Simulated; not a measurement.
**Molecular dynamics of BNH₄F₂ (part 1 of 4)**

System: BNH₄F₂.
Method: RKS PBE/def2-SVP.

It belongs to a series of runs on one base structure; here: dynamics from the highest image of the converged band.

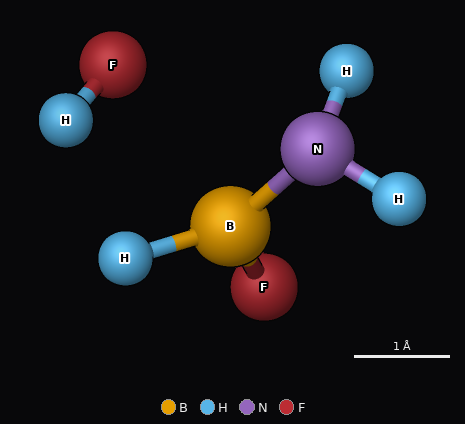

Figure 1. The structure as given in the input (ball-and-stick view, seen at a tilt).

### Input file
```yaml
crystal:
  periodic: [false, false, false]
  atoms:
    - { symbol: B, position_ang: [0.129951, -0.144442, 0.046245] }
    - { symbol: H, position_ang: [-0.060136, -0.340869, 1.252194] }
    - { symbol: "N", position_ang: [1.466525, -0.121765, -0.523906] }
    - { symbol: H, position_ang: [1.588163, -0.895301, -1.191853] }
    - { symbol: H, position_ang: [1.61695, 0.739072, -1.066599] }
    - { symbol: F, position_ang: [-0.989443, -0.197298, -0.697817] }
    - { symbol: F, position_ang: [0.11013, 1.993493, 0.753044] }
    - { symbol: H, position_ang: [0.05326, 1.369311, 1.464094] }
basis:
  gaussian: { orbitals: def2-SVP }
hamiltonian:
  xc: pbe
md:
  timestep: 0.5
  n_steps: 200
  ensemble: nve
  temperature: 300.0
  initial_velocities: maxwell_boltzmann
  seed: 10792
```

Launched with:
```bash
dft run input.yaml --threads 1 --pin off --max-ram 2048MiB --backend cpu --events-out ev --progress --plain --runs-dir out
```

### What the program printed
```
Engine: dft, aarch64-unknown-linux-gnu
Functional definition: PBE
  parameter kappa = 0.804
  parameter beta = 0.06672455060314922
  exchange = pbe_x(kappa = kappa, mu = beta*pi^2/3)
  correlation = pbe_c(beta = beta)
854 factors; their error is unknown
mean field evaluation 1: about -7645.1236 eV, gradient 6.4e1 eV
mean field evaluation 2: about -7627.6356 eV, gradient 1.1e2 eV
mean field evaluation 4: about -7652.7588 eV, gradient 7.9e0 eV
mean field evaluation 8: about -7652.8582 eV, gradient 1.5e-1 eV
mean field evaluation 16: about -7652.8184 eV, gradient 5.8e-5 eV
mean field -7652.81837749 eV, -281.2358881062 hartree, gradient 5.7e-5 eV, S^2 0.000000; 0 other end points of the search recorded, 0 dependent functions left out
the calculation of the forces begins
reference -7652.81840717 eV, -281.2358891968 hartree; 17, 17 occupied and 59, 59 virtual orbitals, 854 factors
md step     0: t =     0.00 fs  T =   300.0 K  F+E_penalty+E_count = -7652.81837749 eV  E_kin = 0.232668 eV  conserved = -7652.58570949 eV  (26 SCF iters)
these checks for a lower state are left out or cut short: starts, cluster_reference, orbital_swaps, neighbouring_geometries, increment
854 factors; their error is unknown
mean field -7652.81355023 eV, -281.2357107077 hartree, gradient 2.4e-5 eV, S^2 0.000000; 0 other end points of the search recorded, 0 dependent functions left out
the calculation of the forces begins
reference -7652.81357984 eV, -281.2357117959 hartree; 17, 17 occupied and 59, 59 virtual orbitals, 854 factors
md step     1: t =     0.50 fs  T =   293.9 K  F+E_penalty+E_count = -7652.81355023 eV  E_kin = 0.227942 eV  conserved = -7652.58560779 eV  (28 SCF iters)
[... from here on the SCF iterations and repeated set-up lines of each step are left out, up to the last step ...]
md step     2: t =     1.00 fs  T =   278.3 K  F+E_penalty+E_count = -7652.80116608 eV  E_kin = 0.215833 eV  conserved = -7652.58533303 eV  (28 SCF iters)
md step     3: t =     1.50 fs  T =   258.5 K  F+E_penalty+E_count = -7652.78549646 eV  E_kin = 0.200508 eV  conserved = -7652.58498862 eV  (28 SCF iters)
md step     4: t =     2.00 fs  T =   241.2 K  F+E_penalty+E_count = -7652.77183426 eV  E_kin = 0.187102 eV  conserved = -7652.58473185 eV  (27 SCF iters)
md step     5: t =     2.50 fs  T =   231.3 K  F+E_penalty+E_count = -7652.76410711 eV  E_kin = 0.179421 eV  conserved = -7652.58468593 eV  (27 SCF iters)
md step     6: t =     3.00 fs  T =   229.7 K  F+E_penalty+E_count = -7652.76303297 eV  E_kin = 0.178173 eV  conserved = -7652.58485983 eV  (28 SCF iters)
md step     7: t =     3.50 fs  T =   233.2 K  F+E_penalty+E_count = -7652.76598511 eV  E_kin = 0.180841 eV  conserved = -7652.58514385 eV  (29 SCF iters)
md step     8: t =     4.00 fs  T =   236.3 K  F+E_penalty+E_count = -7652.76862836 eV  E_kin = 0.183242 eV  conserved = -7652.58538595 eV  (29 SCF iters)
md step     9: t =     4.50 fs  T =   234.3 K  F+E_penalty+E_count = -7652.76722507 eV  E_kin = 0.181745 eV  conserved = -7652.58547985 eV  (29 SCF iters)
md step    10: t =     5.00 fs  T =   225.5 K  F+E_penalty+E_count = -7652.76028623 eV  E_kin = 0.174880 eV  conserved = -7652.58540614 eV  (29 SCF iters)
md step    11: t =     5.50 fs  T =   211.1 K  F+E_penalty+E_count = -7652.74892201 eV  E_kin = 0.163706 eV  conserved = -7652.58521617 eV  (29 SCF iters)
md step    12: t =     6.00 fs  T =   194.8 K  F+E_penalty+E_count = -7652.73608403 eV  E_kin = 0.151092 eV  conserved = -7652.58499193 eV  (29 SCF iters)
md step    13: t =     6.50 fs  T =   181.1 K  F+E_penalty+E_count = -7652.72529108 eV  E_kin = 0.140480 eV  conserved = -7652.58481137 eV  (29 SCF iters)
md step    14: t =     7.00 fs  T =   173.6 K  F+E_penalty+E_count = -7652.71938673 eV  E_kin = 0.134658 eV  conserved = -7652.58472852 eV  (27 SCF iters)
md step    15: t =     7.50 fs  T =   173.9 K  F+E_penalty+E_count = -7652.71966246 eV  E_kin = 0.134896 eV  conserved = -7652.58476627 eV  (28 SCF iters)
md step    16: t =     8.00 fs  T =   181.3 K  F+E_penalty+E_count = -7652.72549179 eV  E_kin = 0.140580 eV  conserved = -7652.58491220 eV  (28 SCF iters)
md step    17: t =     8.50 fs  T =   192.7 K  F+E_penalty+E_count = -7652.73453341 eV  E_kin = 0.149413 eV  conserved = -7652.58512002 eV  (27 SCF iters)
md step    18: t =     9.00 fs  T =   204.0 K  F+E_penalty+E_count = -7652.74348985 eV  E_kin = 0.158176 eV  conserved = -7652.58531423 eV  (26 SCF iters)
md step    19: t =     9.50 fs  T =   211.3 K  F+E_penalty+E_count = -7652.74931470 eV  E_kin = 0.163906 eV  conserved = -7652.58540826 eV  (27 SCF iters)
md step    20: t =    10.00 fs  T =   213.0 K  F+E_penalty+E_count = -7652.75055873 eV  E_kin = 0.165219 eV  conserved = -7652.58533958 eV  (28 SCF iters)
md step    21: t =    10.50 fs  T =   210.4 K  F+E_penalty+E_count = -7652.74829977 eV  E_kin = 0.163186 eV  conserved = -7652.58511340 eV  (28 SCF iters)
md step    22: t =    11.00 fs  T =   207.8 K  F+E_penalty+E_count = -7652.74600743 eV  E_kin = 0.161181 eV  conserved = -7652.58482596 eV  (27 SCF iters)
md step    23: t =    11.50 fs  T =   210.7 K  F+E_penalty+E_count = -7652.74803916 eV  E_kin = 0.163407 eV  conserved = -7652.58463217 eV  (27 SCF iters)
md step    24: t =    12.00 fs  T =   222.6 K  F+E_penalty+E_count = -7652.75730232 eV  E_kin = 0.172647 eV  conserved = -7652.58465555 eV  (27 SCF iters)
md step    25: t =    12.50 fs  T =   243.1 K  F+E_penalty+E_count = -7652.77342620 eV  E_kin = 0.188526 eV  conserved = -7652.58490055 eV  (28 SCF iters)
md step    26: t =    13.00 fs  T =   267.5 K  F+E_penalty+E_count = -7652.79271375 eV  E_kin = 0.207469 eV  conserved = -7652.58524448 eV  (28 SCF iters)
md step    27: t =    13.50 fs  T =   289.4 K  F+E_penalty+E_count = -7652.80998391 eV  E_kin = 0.224466 eV  conserved = -7652.58551822 eV  (28 SCF iters)
md step    28: t =    14.00 fs  T =   303.7 K  F+E_penalty+E_count = -7652.82112635 eV  E_kin = 0.235521 eV  conserved = -7652.58560567 eV  (27 SCF iters)
md step    29: t =    14.50 fs  T =   308.7 K  F+E_penalty+E_count = -7652.82489190 eV  E_kin = 0.239402 eV  conserved = -7652.58549037 eV  (27 SCF iters)
md step    30: t =    15.00 fs  T =   306.8 K  F+E_penalty+E_count = -7652.82318969 eV  E_kin = 0.237953 eV  conserved = -7652.58523716 eV  (28 SCF iters)
md step    31: t =    15.50 fs  T =   303.2 K  F+E_penalty+E_count = -7652.82011392 eV  E_kin = 0.235169 eV  conserved = -7652.58494528 eV  (28 SCF iters)
md step    32: t =    16.00 fs  T =   303.9 K  F+E_penalty+E_count = -7652.82039088 eV  E_kin = 0.235683 eV  conserved = -7652.58470773 eV  (27 SCF iters)
md step    33: t =    16.50 fs  T =   313.7 K  F+E_penalty+E_count = -7652.82788856 eV  E_kin = 0.243301 eV  conserved = -7652.58458798 eV  (27 SCF iters)
md step    34: t =    17.00 fs  T =   335.2 K  F+E_penalty+E_count = -7652.84457790 eV  E_kin = 0.259967 eV  conserved = -7652.58461128 eV  (27 SCF iters)
md step    35: t =    17.50 fs  T =   367.9 K  F+E_penalty+E_count = -7652.87010564 eV  E_kin = 0.285342 eV  conserved = -7652.58476366 eV  (28 SCF iters)
md step    36: t =    18.00 fs  T =   408.8 K  F+E_penalty+E_count = -7652.90200696 eV  E_kin = 0.317012 eV  conserved = -7652.58499491 eV  (28 SCF iters)
md step    37: t =    18.50 fs  T =   452.9 K  F+E_penalty+E_count = -7652.93650432 eV  E_kin = 0.351277 eV  conserved = -7652.58522723 eV  (26 SCF iters)
md step    38: t =    19.00 fs  T =   495.6 K  F+E_penalty+E_count = -7652.96974071 eV  E_kin = 0.384367 eV  conserved = -7652.58537371 eV  (28 SCF iters)
md step    39: t =    19.50 fs  T =   533.5 K  F+E_penalty+E_count = -7652.99914124 eV  E_kin = 0.413772 eV  conserved = -7652.58536954 eV  (27 SCF iters)
md step    40: t =    20.00 fs  T =   566.3 K  F+E_penalty+E_count = -7653.02441376 eV  E_kin = 0.439204 eV  conserved = -7652.58520973 eV  (28 SCF iters)
md step    41: t =    20.50 fs  T =   596.6 K  F+E_penalty+E_count = -7653.04763213 eV  E_kin = 0.462662 eV  conserved = -7652.58497046 eV  (28 SCF iters)
md step    42: t =    21.00 fs  T =   628.4 K  F+E_penalty+E_count = -7653.07211282 eV  E_kin = 0.487326 eV  conserved = -7652.58478642 eV  (28 SCF iters)
md step    43: t =    21.50 fs  T =   664.9 K  F+E_penalty+E_count = -7653.10045704 eV  E_kin = 0.515678 eV  conserved = -7652.58477856 eV  (27 SCF iters)
md step    44: t =    22.00 fs  T =   706.4 K  F+E_penalty+E_count = -7653.13282735 eV  E_kin = 0.547854 eV  conserved = -7652.58497359 eV  (27 SCF iters)
md step    45: t =    22.50 fs  T =   749.5 K  F+E_penalty+E_count = -7653.16658913 eV  E_kin = 0.581304 eV  conserved = -7652.58528479 eV  (27 SCF iters)
md step    46: t =    23.00 fs  T =   789.1 K  F+E_penalty+E_count = -7653.19758310 eV  E_kin = 0.612013 eV  conserved = -7652.58557024 eV  (27 SCF iters)
md step    47: t =    23.50 fs  T =   820.7 K  F+E_penalty+E_count = -7653.22218737 eV  E_kin = 0.636468 eV  conserved = -7652.58571933 eV  (27 SCF iters)
md step    48: t =    24.00 fs  T =   842.3 K  F+E_penalty+E_count = -7653.23892265 eV  E_kin = 0.653221 eV  conserved = -7652.58570134 eV  (27 SCF iters)
md step    49: t =    24.50 fs  T =   855.3 K  F+E_penalty+E_count = -7653.24887570 eV  E_kin = 0.663318 eV  conserved = -7652.58555796 eV  (27 SCF iters)
md step    50: t =    25.00 fs  T =   863.5 K  F+E_penalty+E_count = -7653.25502679 eV  E_kin = 0.669661 eV  conserved = -7652.58536548 eV  (28 SCF iters)
md step    51: t =    25.50 fs  T =   871.4 K  F+E_penalty+E_count = -7653.26103438 eV  E_kin = 0.675837 eV  conserved = -7652.58519760 eV  (27 SCF iters)
md step    52: t =    26.00 fs  T =   883.1 K  F+E_penalty+E_count = -7653.27003891 eV  E_kin = 0.684933 eV  conserved = -7652.58510612 eV  (27 SCF iters)
md step    53: t =    26.50 fs  T =   900.9 K  F+E_penalty+E_count = -7653.28381128 eV  E_kin = 0.698697 eV  conserved = -7652.58511380 eV  (28 SCF iters)
md step    54: t =    27.00 fs  T =   924.7 K  F+E_penalty+E_count = -7653.30236095 eV  E_kin = 0.717145 eV  conserved = -7652.58521609 eV  (27 SCF iters)
md step    55: t =    27.50 fs  T =   952.4 K  F+E_penalty+E_count = -7653.32399313 eV  E_kin = 0.738609 eV  conserved = -7652.58538460 eV  (28 SCF iters)
md step    56: t =    28.00 fs  T =   980.2 K  F+E_penalty+E_count = -7653.34576650 eV  E_kin = 0.760196 eV  conserved = -7652.58557056 eV  (26 SCF iters)
md step    57: t =    28.50 fs  T =  1003.9 K  F+E_penalty+E_count = -7653.36428774 eV  E_kin = 0.778577 eV  conserved = -7652.58571091 eV  (28 SCF iters)
md step    58: t =    29.00 fs  T =  1019.9 K  F+E_penalty+E_count = -7653.37672748 eV  E_kin = 0.790983 eV  conserved = -7652.58574418 eV  (28 SCF iters)
md step    59: t =    29.50 fs  T =  1026.6 K  F+E_penalty+E_count = -7653.38181339 eV  E_kin = 0.796178 eV  conserved = -7652.58563528 eV  (28 SCF iters)
md step    60: t =    30.00 fs  T =  1025.1 K  F+E_penalty+E_count = -7653.38041513 eV  E_kin = 0.795011 eV  conserved = -7652.58540405 eV  (28 SCF iters)
md step    61: t =    30.50 fs  T =  1018.8 K  F+E_penalty+E_count = -7653.37530248 eV  E_kin = 0.790166 eV  conserved = -7652.58513664 eV  (27 SCF iters)
md step    62: t =    31.00 fs  T =  1012.1 K  F+E_penalty+E_count = -7653.36992876 eV  E_kin = 0.784972 eV  conserved = -7652.58495664 eV  (27 SCF iters)
md step    63: t =    31.50 fs  T =  1007.9 K  F+E_penalty+E_count = -7653.36667622 eV  E_kin = 0.781719 eV  conserved = -7652.58495705 eV  (27 SCF iters)
md step    64: t =    32.00 fs  T =  1006.2 K  F+E_penalty+E_count = -7653.36553567 eV  E_kin = 0.780398 eV  conserved = -7652.58513800 eV  (27 SCF iters)
md step    65: t =    32.50 fs  T =  1004.0 K  F+E_penalty+E_count = -7653.36410109 eV  E_kin = 0.778698 eV  conserved = -7652.58540324 eV  (27 SCF iters)
md step    66: t =    33.00 fs  T =   997.1 K  F+E_penalty+E_count = -7653.35892795 eV  E_kin = 0.773306 eV  conserved = -7652.58562154 eV  (27 SCF iters)
md step    67: t =    33.50 fs  T =   982.1 K  F+E_penalty+E_count = -7653.34739478 eV  E_kin = 0.761693 eV  conserved = -7652.58570131 eV  (27 SCF iters)
md step    68: t =    34.00 fs  T =   958.5 K  F+E_penalty+E_count = -7653.32900106 eV  E_kin = 0.743375 eV  conserved = -7652.58562602 eV  (27 SCF iters)
md step    69: t =    34.50 fs  T =   928.5 K  F+E_penalty+E_count = -7653.30557211 eV  E_kin = 0.720131 eV  conserved = -7652.58544140 eV  (28 SCF iters)
md step    70: t =    35.00 fs  T =   896.5 K  F+E_penalty+E_count = -7653.28052934 eV  E_kin = 0.695308 eV  conserved = -7652.58522146 eV  (28 SCF iters)
md step    71: t =    35.50 fs  T =   867.4 K  F+E_penalty+E_count = -7653.25772325 eV  E_kin = 0.672687 eV  conserved = -7652.58503632 eV  (27 SCF iters)
md step    72: t =    36.00 fs  T =   845.0 K  F+E_penalty+E_count = -7653.24030214 eV  E_kin = 0.655364 eV  conserved = -7652.58493765 eV  (27 SCF iters)
md step    73: t =    36.50 fs  T =   831.6 K  F+E_penalty+E_count = -7653.22988434 eV  E_kin = 0.644934 eV  conserved = -7652.58495042 eV  (27 SCF iters)
md step    74: t =    37.00 fs  T =   826.6 K  F+E_penalty+E_count = -7653.22615311 eV  E_kin = 0.641080 eV  conserved = -7652.58507274 eV  (28 SCF iters)
md step    75: t =    37.50 fs  T =   827.3 K  F+E_penalty+E_count = -7653.22690084 eV  E_kin = 0.641626 eV  conserved = -7652.58527472 eV  (27 SCF iters)
md step    76: t =    38.00 fs  T =   829.1 K  F+E_penalty+E_count = -7653.22853274 eV  E_kin = 0.643033 eV  conserved = -7652.58549994 eV  (28 SCF iters)
md step    77: t =    38.50 fs  T =   826.9 K  F+E_penalty+E_count = -7653.22699774 eV  E_kin = 0.641325 eV  conserved = -7652.58567298 eV  (28 SCF iters)
md step    78: t =    39.00 fs  T =   816.6 K  F+E_penalty+E_count = -7653.21900854 eV  E_kin = 0.633289 eV  conserved = -7652.58571972 eV  (27 SCF iters)
md step    79: t =    39.50 fs  T =   796.4 K  F+E_penalty+E_count = -7653.20322045 eV  E_kin = 0.617619 eV  conserved = -7652.58560115 eV  (27 SCF iters)
md step    80: t =    40.00 fs  T =   767.8 K  F+E_penalty+E_count = -7653.18084774 eV  E_kin = 0.595499 eV  conserved = -7652.58534843 eV  (27 SCF iters)
md step    81: t =    40.50 fs  T =   735.1 K  F+E_penalty+E_count = -7653.15520921 eV  E_kin = 0.570140 eV  conserved = -7652.58506933 eV  (27 SCF iters)
md step    82: t =    41.00 fs  T =   703.0 K  F+E_penalty+E_count = -7653.13014170 eV  E_kin = 0.545241 eV  conserved = -7652.58490037 eV  (27 SCF iters)
md step    83: t =    41.50 fs  T =   674.5 K  F+E_penalty+E_count = -7653.10800375 eV  E_kin = 0.523082 eV  conserved = -7652.58492146 eV  (27 SCF iters)
md step    84: t =    42.00 fs  T =   649.1 K  F+E_penalty+E_count = -7653.08850091 eV  E_kin = 0.503401 eV  conserved = -7652.58509981 eV  (27 SCF iters)
md step    85: t =    42.50 fs  T =   623.8 K  F+E_penalty+E_count = -7653.06914187 eV  E_kin = 0.483829 eV  conserved = -7652.58531311 eV  (27 SCF iters)
md step    86: t =    43.00 fs  T =   595.1 K  F+E_penalty+E_count = -7653.04699222 eV  E_kin = 0.461558 eV  conserved = -7652.58543441 eV  (27 SCF iters)
md step    87: t =    43.50 fs  T =   561.0 K  F+E_penalty+E_count = -7653.02052546 eV  E_kin = 0.435122 eV  conserved = -7652.58540383 eV  (27 SCF iters)
md step    88: t =    44.00 fs  T =   522.5 K  F+E_penalty+E_count = -7652.99051151 eV  E_kin = 0.405268 eV  conserved = -7652.58524339 eV  (27 SCF iters)
md step    89: t =    44.50 fs  T =   483.1 K  F+E_penalty+E_count = -7652.95968471 eV  E_kin = 0.374658 eV  conserved = -7652.58502659 eV  (27 SCF iters)
md step    90: t =    45.00 fs  T =   447.1 K  F+E_penalty+E_count = -7652.93161789 eV  E_kin = 0.346782 eV  conserved = -7652.58483588 eV  (27 SCF iters)
md step    91: t =    45.50 fs  T =   418.7 K  F+E_penalty+E_count = -7652.90942637 eV  E_kin = 0.324692 eV  conserved = -7652.58473480 eV  (27 SCF iters)
md step    92: t =    46.00 fs  T =   399.7 K  F+E_penalty+E_count = -7652.89475097 eV  E_kin = 0.309995 eV  conserved = -7652.58475620 eV  (27 SCF iters)
md step    93: t =    46.50 fs  T =   389.8 K  F+E_penalty+E_count = -7652.88722699 eV  E_kin = 0.302327 eV  conserved = -7652.58490025 eV  (27 SCF iters)
md step    94: t =    47.00 fs  T =   386.0 K  F+E_penalty+E_count = -7652.88448961 eV  E_kin = 0.299354 eV  conserved = -7652.58513532 eV  (27 SCF iters)
md step    95: t =    47.50 fs  T =   383.3 K  F+E_penalty+E_count = -7652.88270942 eV  E_kin = 0.297310 eV  conserved = -7652.58539895 eV  (27 SCF iters)
md step    96: t =    48.00 fs  T =   376.5 K  F+E_penalty+E_count = -7652.87762645 eV  E_kin = 0.292022 eV  conserved = -7652.58560414 eV  (27 SCF iters)
md step    97: t =    48.50 fs  T =   361.4 K  F+E_penalty+E_count = -7652.86595482 eV  E_kin = 0.280295 eV  conserved = -7652.58565973 eV  (28 SCF iters)
md step    98: t =    49.00 fs  T =   336.9 K  F+E_penalty+E_count = -7652.84680610 eV  E_kin = 0.261295 eV  conserved = -7652.58551090 eV  (27 SCF iters)
md step    99: t =    49.50 fs  T =   306.0 K  F+E_penalty+E_count = -7652.82248867 eV  E_kin = 0.237300 eV  conserved = -7652.58518884 eV  (28 SCF iters)
md step   100: t =    50.00 fs  T =   274.8 K  F+E_penalty+E_count = -7652.79795940 eV  E_kin = 0.213130 eV  conserved = -7652.58482891 eV  (27 SCF iters)
md step   101: t =    50.50 fs  T =   250.3 K  F+E_penalty+E_count = -7652.77871807 eV  E_kin = 0.194103 eV  conserved = -7652.58461483 eV  (28 SCF iters)
md step   102: t =    51.00 fs  T =   236.4 K  F+E_penalty+E_count = -7652.76802749 eV  E_kin = 0.183365 eV  conserved = -7652.58466242 eV  (28 SCF iters)
md step   103: t =    51.50 fs  T =   232.4 K  F+E_penalty+E_count = -7652.76517729 eV  E_kin = 0.180243 eV  conserved = -7652.58493412 eV  (29 SCF iters)
md step   104: t =    52.00 fs  T =   233.1 K  F+E_penalty+E_count = -7652.76602562 eV  E_kin = 0.180757 eV  conserved = -7652.58526827 eV  (29 SCF iters)
md step   105: t =    52.50 fs  T =   232.0 K  F+E_penalty+E_count = -7652.76541099 eV  E_kin = 0.179918 eV  conserved = -7652.58549260 eV  (29 SCF iters)
md step   106: t =    53.00 fs  T =   224.7 K  F+E_penalty+E_count = -7652.75977440 eV  E_kin = 0.174252 eV  conserved = -7652.58552225 eV  (29 SCF iters)
md step   107: t =    53.50 fs  T =   210.4 K  F+E_penalty+E_count = -7652.74852450 eV  E_kin = 0.163147 eV  conserved = -7652.58537704 eV  (28 SCF iters)
md step   108: t =    54.00 fs  T =   191.7 K  F+E_penalty+E_count = -7652.73381390 eV  E_kin = 0.148674 eV  conserved = -7652.58513984 eV  (28 SCF iters)
```

Timing: the PBE/def2-SVP dynamics run behind this (8 atoms in its input) took 5.6 min (wall time) on one thread of Arm Neoverse V1, with a peak memory of 0.12 GiB. The host was shared with other jobs. The program was a development build.
